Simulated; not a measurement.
# Cu wire along [111], 7 atoms a period: bands by functional and under strain, part 2 of 3

Aim: is the Cu wire along [111], 7 atoms a period a metal or a semiconductor?

DFT PBE, plane waves, PAW; relaxation of a wire's period (the session's first sound run).

So far. Step 2 (Relaxation of atoms and period): The cell's length comes to 5.649 Å with spin left out.

## (3) Bands of the perfect wire

This step: DFT PBE, plane waves, PAW; channels and complex bands of a perfect wire.

At the relaxed period the Bloch states of the perfect wire are found at each energy: those that move forward count the open channels, and those that decay describe how a disturbance dies away inside the wire itself. An energy step of 0.035 eV is under the 0.039 eV that the program asks for its thermal average at 300 K.

The input, input.yaml:

```yaml
crystal:
  lattice:
    - [9.367, 0.0, 0.0]
    - [0.0, 9.764, 0.0]
    - [0.0, 0.0, 5.6492305444]
  atoms:
    - { symbol: Cu, position: [0.499989197, 0.5, 0.0] }
    - { symbol: Cu, position: [0.365840486, 0.425386987, 0.33186346] }
    - { symbol: Cu, position: [0.499989197, 0.648843755, 0.331349755] }
    - { symbol: Cu, position: [0.634137908, 0.425386987, 0.33186346] }
    - { symbol: Cu, position: [0.365840486, 0.574613013, 0.66813654] }
    - { symbol: Cu, position: [0.499989197, 0.351156245, 0.668650245] }
    - { symbol: Cu, position: [0.634137908, 0.574613013, 0.66813654] }
kpoints:
  mp_grid: { grid: [1, 1, 15] }
  band_path: { path: ["Γ", Z], npoints: 50 }
scf:
  occupations: { method: fermi_dirac, width: 0.05 }
hamiltonian:
  xc: pbe
output:
  transmission:
    e_range: [-2, 2]
    de: 0.035
    kmesh: [1, 1]
    reduced_basis: true
    leads: [[0, 0]]
  dos: { e_range: [-5, 4] }
  write_potential: true
  write_density: true
  volumetric_format: npy
  elf: true
```

Command:

```console
dft run input.yaml --threads 8 --pin off --max-ram 16384MiB --backend cpu --events-out ev --progress --plain --runs-dir out
```

Numbers of over 12 decimals in the logs are rounded to 6 here.

What it wrote:

```text
[...]
Crystal: 7 atoms, lattice volume = 516.675 Å³
Basis set: ecut = 420 eV, 10133 PW (Γ)
Bands: 80, of which v1, the nominal top of the filled ones, is band 67 counted from 1 (66 counted from 0)
Symmetry: 4 space group operations
[...]
k-points: 8 of 15
[...]
SCF iter   1: F=—  HF=-46367.519946 eV  |F-HF|=—  |Δ(HF+E_count)|=         —  Δρ=3.51e-3  dr2=1.71e-1  ethr=1.77e-3  ⟨swp⟩=8.4  Hψ=2769  notcnv=0  defer=1
[...]
SCF iter  10: F=-46367.503526 eV  HF=-46367.503526 eV  |F-HF|=8.77e-9  |Δ(HF+E_count)|=   6.27e-8  Δρ=4.10e-6  dr2=7.08e-8  ethr=7.52e-11  ⟨swp⟩=10.2  Hψ=2184  notcnv=0
SCF 1 converged in 10 iterations: F = -46367.503526 eV  dr2 = 7.08e-8
[...]
NSCF: frozen V_eff on 51 k-points
transmission: 7 of 42 steps passed
transmission: 14 of 42 steps passed
[...]
transmission: 42 of 42 steps passed
WARN: The output density's exchange-correlation potential varies sharply where the density is thin. Do not read a vacuum level from v_tot or v_xc, or from such a field of the output density. On a cell that repeats whose density bears no net charge and no dipole along the vacuum's axis use v_es (v_loc + v_h of the components); under efield.dipole_correction with no amplitude use v_es + v_field, which holds any externa [...]
SCF converged after 10 iterations
Free energy (F): -46367.503526 eV
[...]
Internal energy: -46367.469890 eV  (E = F + TS)
E sigma→0 (E₀):  -46367.486708 eV
Entropy (-TS):   -0.033636 eV (-4.805 meV/atom)
Fermi energy:    -1.146040 eV
[...]
--- Band table (eV; the first three rows and the last of 8) ---
  k-point 0: bands = [... 63 lower, -2.1181, -1.6645, -1.6521, -0.7238, -0.3712, 0.8958, 0.9577, 1.1617, ... 9 higher]
  k-point 1: bands = [... 63 lower, -2.1198, -1.6544, -1.6421, -1.0324, -0.0117, 0.9276, 0.9727, 1.1715, ... 9 higher]
  k-point 2: bands = [... 63 lower, -2.1248, -1.6229, -1.6106, -1.3950, 0.4654, 0.9934, 1.0779, 1.1894, ... 9 higher]
  k-point 7: bands = [... 63 lower, -2.0614, -2.0595, -1.0579, -1.0455, -0.3107, -0.2955, 1.3142, 1.5029, ... 9 higher]
--- Transmission ---
  basis      : 811 plane waves across, 7 finite elements along
  points     : 1, standing for a mesh of 1 x 1
  filling    : by the input's occupations and mesh, since the crystals that have channels conduct as metals do. If one of these is a semiconductor, that mesh has misplaced its level
  energies   : 115 from -2.000000 to 1.990000 eV about the Fermi level, 0.035000 eV apart; the leads are filled to 0.000000 eV, and channels, transmission and decay are at -0.005000 eV
  crystal 0  : Cu7, at the sites [0, 0], period 5.6492 Å: whole cells are its period
    offset         : up to 0.0000 Å between an atom of the period and one for which it stands
    filled         : 4.0 meV over the level at which it is neutral
    channels       : 3.000000e0 a spin
    conductance    : 2.5246e14 S/m² at 300 K; may be off by some 0.0 % by where its bands' edges are placed, 0.1 % from the distance to neutral
```

It took 92 s on 8 threads of Arm Neoverse V2, shared host; peak memory 2.7 GiB.

Numbers from this step:

- energy at zero smearing: -46367.4867 eV
- channels at the energy nearest the Fermi level, one spin: 3
- conductance of the lead as this run defines it: 2.980 G₀
- band gap: 0 eV

The open channels of the lead, one spin by energy, zero at the Fermi level:

```csv
energy (eV),"open channels of the lead, one spin"
-2.000,1
-1.510,0
-0.985,1
-0.495,3
-0.005,3
0.485,0
1.010,3
1.500,3
```

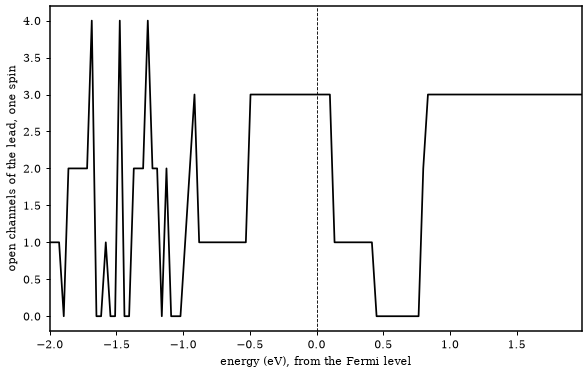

Open channels of the lead, one spin, plotted against energy.

The slowest values at each energy, most degenerate partners merged, listed up to 1.5 1/Å. Table of Im kz of the slowest decaying states by energy, zero at the Fermi level:

```csv
energy (eV),decay 1 (Å⁻¹),decay 2 (Å⁻¹),decay 3 (Å⁻¹),decay 4 (Å⁻¹)
-2.000,0.0954,0.0999,0.433,0.476
-1.510,0.125,0.133,0.275,0.333
-0.985,0.00873,0.148,0.239,0.264
-0.495,0.567,0.57,0.707,0.818
-0.005,0.828,0.841,0.844,0.853
0.485,0.0209,0.0825,0.0833,0.750
1.010,0.559,0.616,0.694,0.904
1.500,0.387,0.456,0.541,0.896
```

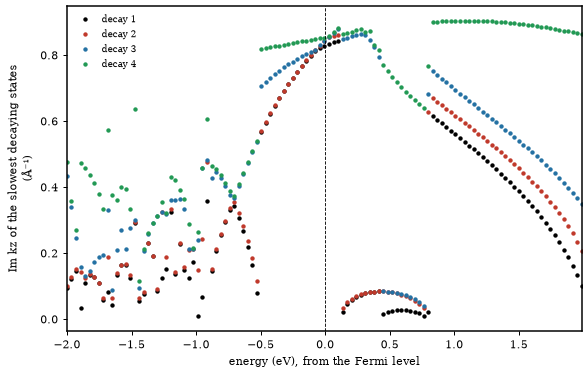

Im kz of the slowest decaying states, plotted against energy.

The electronic bands at the labelled points (eV, zero at the Fermi level):

```csv
point,band 64,band 65,band 66,band 67,band 68,band 69,band 70,band 71
Γ,-0.97,-0.52,-0.51,0.42,0.77,2.04,2.10,2.31
Z,-0.91,-0.91,0.11,0.13,0.80,0.81,2.47,2.66
```

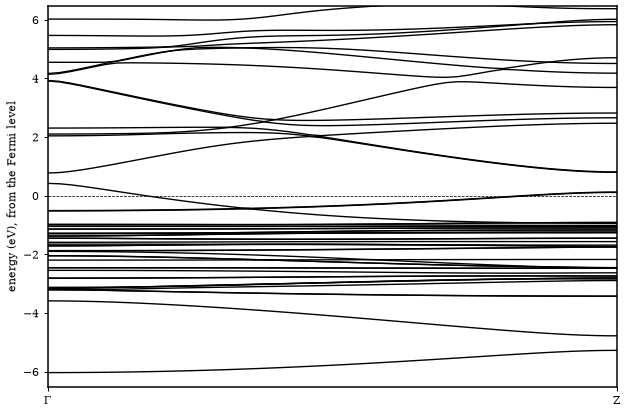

Electronic bands along the path.

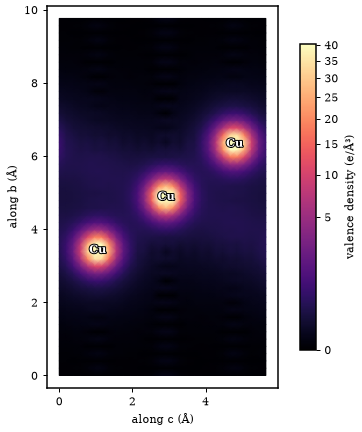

Valence density in the cb plane at fractional x = 0.500, with atoms of Cu within 0.2 Å of it. It is the smooth field of the valence electrons, not physical close to the nuclei. The map starts off the cell's origin, so that atoms lie inside it. The colour scale is stretched toward low values.

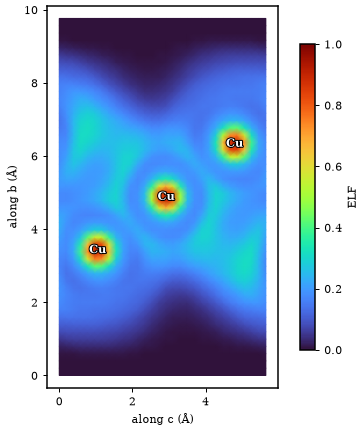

ELF in the cb plane at fractional x = 0.500, with atoms of Cu within 0.2 Å of it. It is the smooth field of the valence electrons, not physical close to the nuclei. The map starts off the cell's origin, so that atoms lie inside it.

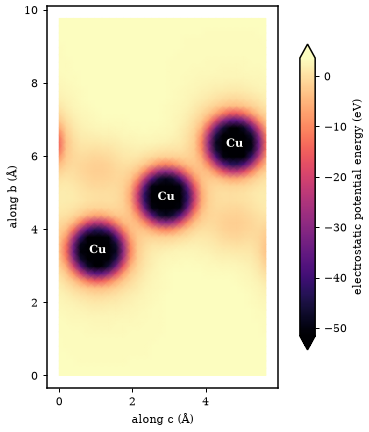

Electrostatic potential energy in the cb plane at fractional x = 0.500, with atoms of Cu within 0.2 Å of it. With pseudopotentials it is smooth inside the atoms' cores, unlike the true potential. The map starts off the cell's origin, so that atoms lie inside it.

By hand: the program gives 2.5246 × 10^14 S/m² over the cell's cross-section of 91.46 Å² = 9.146 × 10^-19 m², so one cell conducts 2.309 × 10^-4 S. Divided by G0 = 2e²/h = 7.748 × 10^-5 S this is 2.98 G0, a resistance of 4.33 kΩ.

At the computed energy nearest the Fermi level there are 3 channels a spin, and the thermal average gives 2.98 G₀.

## (4) Levels at the same atoms, level LDA, cutoff 420 eV

This step: DFT LDA, plane waves, PAW; bands of a perfect wire at the PBE geometry.

The atoms stay at the PBE geometry and the functional changes. At fixed atoms LDA and the gradient-corrected functionals usually give like bands; this run checks that. Against the first PBE run of this kind, the mesh along the wire has 11 points against 15.

input.yaml, the sections that differ from step 3:

```yaml
kpoints:
  mp_grid: { grid: [1, 1, 11] }
  band_path: { path: ["Γ", Z], npoints: 50 }
hamiltonian:
  xc: lda
# crystal, scf: as in step 3
# output: removed
```

What it wrote:

```text
[...]
Crystal: 7 atoms, lattice volume = 516.675 Å³
Basis set: ecut = 420 eV, 10133 PW (Γ)
Bands: 80, of which v1, the nominal top of the filled ones, is band 67 counted from 1 (66 counted from 0)
Symmetry: 4 space group operations
[...]
k-points: 6 of 11
[...]
SCF iter   1: F=—  HF=-45878.679882 eV  |F-HF|=—  |Δ(HF+E_count)|=         —  Δρ=1.10e-2  dr2=4.40e-1  ethr=1.77e-3  ⟨swp⟩=8.7  Hψ=2112  notcnv=0  defer=4
[...]
SCF iter  10: F=-45878.605984 eV  HF=-45878.605984 eV  |F-HF|=1.46e-10  |Δ(HF+E_count)|=   1.09e-8  Δρ=1.25e-6  dr2=1.07e-8  ethr=7.52e-11  ⟨swp⟩=2.2  Hψ=1296  notcnv=0
SCF 1 converged in 10 iterations: F = -45878.605984 eV  dr2 = 1.07e-8
[...]
SCF converged after 10 iterations
Free energy (F): -45878.605984 eV
[...]
Internal energy: -45878.567097 eV  (E = F + TS)
E sigma→0 (E₀):  -45878.586541 eV
Entropy (-TS):   -0.038887 eV (-5.555 meV/atom)
Fermi energy:    -1.498962 eV
[...]
--- Band table (eV; the first three rows and the last of 6) ---
  k-point 0: bands = [... 63 lower, -2.4755, -2.0035, -1.9916, -1.0738, -0.7147, 0.6476, 0.6795, 0.8370, ... 9 higher]
  k-point 1: bands = [... 63 lower, -2.4786, -1.9846, -1.9727, -1.5197, -0.1744, 0.6770, 0.7335, 0.8518, ... 9 higher]
  k-point 2: bands = [... 63 lower, -2.4816, -1.9573, -1.9237, -1.9118, 0.4220, 0.6950, 0.8089, 1.0357, ... 9 higher]
  k-point 5: bands = [... 63 lower, -2.4142, -2.4124, -1.4207, -1.4086, -0.6139, -0.5988, 1.0391, 1.2003, ... 9 higher]
```

Wall time 10 s (8 threads); peak memory 2.1 GiB; 76 s of CPU time.

Numbers from this step:

```yaml
energy_at_zero_smearing: -45878.5865 eV
```

Electronic bands along the path, in eV, zero at the Fermi level:

```csv
point,band 64,band 65,band 66,band 67,band 68,band 69,band 70,band 71
Γ,-0.98,-0.50,-0.49,0.43,0.78,2.15,2.18,2.34
Z,-0.91,-0.91,0.12,0.13,0.82,0.83,2.56,2.72
```

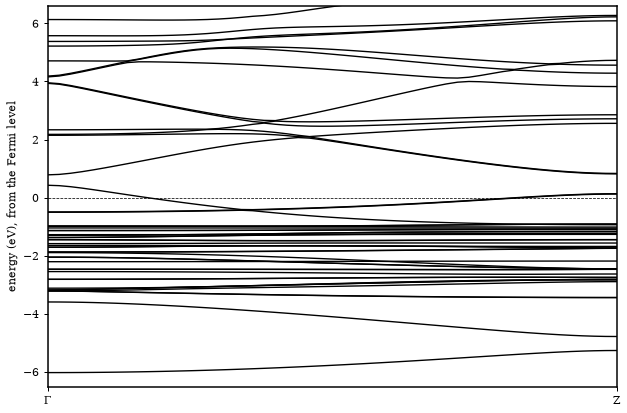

Electronic bands along the path.

Bands cross the Fermi level, as under PBE at the relaxed period.

## (5) Another level of theory, level PBEsol, cutoff 420 eV

This step: DFT PBEsol, plane waves, PAW; bands of a perfect wire at the PBE geometry.

The atoms stay at the PBE geometry and the functional changes. At fixed atoms LDA and the gradient-corrected functionals usually give like bands; this run checks that. Against the first PBE run of this kind, the mesh along the wire has 11 points against 15.

Edit input.yaml of step 4 so:

```diff
@@ -19,2 +19,2 @@
 hamiltonian:
-  xc: lda
+  xc: pbesol
```

What it wrote:

```text
[...]
Crystal: 7 atoms, lattice volume = 516.675 Å³
Basis set: ecut = 420 eV, 10133 PW (Γ)
Bands: 80, of which v1, the nominal top of the filled ones, is band 67 counted from 1 (66 counted from 0)
Symmetry: 4 space group operations
[...]
k-points: 6 of 11
[...]
--- Band table (eV; the first three rows and the last of 6) ---
  k-point 0: bands = [... 63 lower, -2.1940, -1.7387, -1.7267, -0.8090, -0.4663, 0.8803, 0.9184, 1.1007, ... 9 higher]
  k-point 1: bands = [... 63 lower, -2.1972, -1.7202, -1.7081, -1.2563, 0.0759, 0.9240, 0.9609, 1.1179, ... 9 higher]
  k-point 2: bands = [... 63 lower, -2.2018, -1.6892, -1.6605, -1.6484, 0.6621, 0.9586, 1.0847, 1.2682, ... 9 higher]
  k-point 5: bands = [... 63 lower, -2.1339, -2.1320, -1.1593, -1.1470, -0.3682, -0.3531, 1.2672, 1.4384, ... 9 higher]
[key lines of the parts left out:]
SCF converged after 10 iterations
Free energy (F): -46110.975808 eV
Fermi energy:    -1.237060 eV
```

Run time: 9.6 s. Hardware: 8 threads; peak memory 2.1 GiB; 74 s of CPU time.

Bands cross the Fermi level, as under PBE at the relaxed period.

## (6) Another level of theory, level r2SCAN, cutoff 500 eV

This step: DFT r2SCAN, plane waves, PAW; bands of a perfect wire at the PBE geometry.

The atoms stay at the PBE geometry and the functional changes. r2SCAN also reads the kinetic-energy density; it often gives larger moments and wider gaps than PBE, at a higher cost. Against the first PBE run of this kind, the cutoff is 500 eV against 420 and the mesh along the wire has 11 points against 15.

Edit input.yaml of step 5 so:

```diff
@@ -19,2 +19,2 @@
 hamiltonian:
-  xc: pbesol
+  xc: r2scan
```

What it wrote:

```text
[...]
Crystal: 7 atoms, lattice volume = 516.675 Å³
Basis set: ecut = 500 eV, 13129 PW (Γ), exchange–correlation on 288×288×180 points (64 copies of the dense FFT grid, shifted against one another)
Bands: 80, of which v1, the nominal top of the filled ones, is band 67 counted from 1 (66 counted from 0)
Symmetry: 4 space group operations
[...]
k-points: 6 of 11
[...]
--- Band table (eV; the first three rows and the last of 6) ---
  k-point 0: bands = [... 63 lower, -2.2314, -1.7273, -1.7144, -0.7148, -0.3774, 1.0288, 1.0769, 1.2640, ... 9 higher]
  k-point 1: bands = [... 63 lower, -2.2346, -1.7070, -1.6940, -1.2019, 0.2011, 1.0853, 1.1161, 1.2872, ... 9 higher]
  k-point 2: bands = [... 63 lower, -2.2434, -1.6731, -1.6417, -1.6286, 0.8028, 1.1507, 1.2900, 1.4478, ... 9 higher]
  k-point 5: bands = [... 63 lower, -2.1796, -2.1778, -1.1095, -1.0960, -0.2665, -0.2517, 1.4237, 1.6044, ... 9 higher]
[key lines of the parts left out:]
SCF converged after 10 iterations
Free energy (F): -46408.567043 eV
Fermi energy:    -1.187338 eV
```

Wall time 19 s (8 threads); peak memory 3.2 GiB.

Bands cross the Fermi level, as under PBE at the relaxed period.

[end of part 2 of 3]

[Logs are printed without paths, hosts, clocks, repeated set-up lines and the standing remarks that a program may print on its own settings, such as how far it seeks lower states.]

[Hosts, paths, dates, database ids (printed as entryN), source tags and the programs' standing remarks are cut or masked in the printed files.]
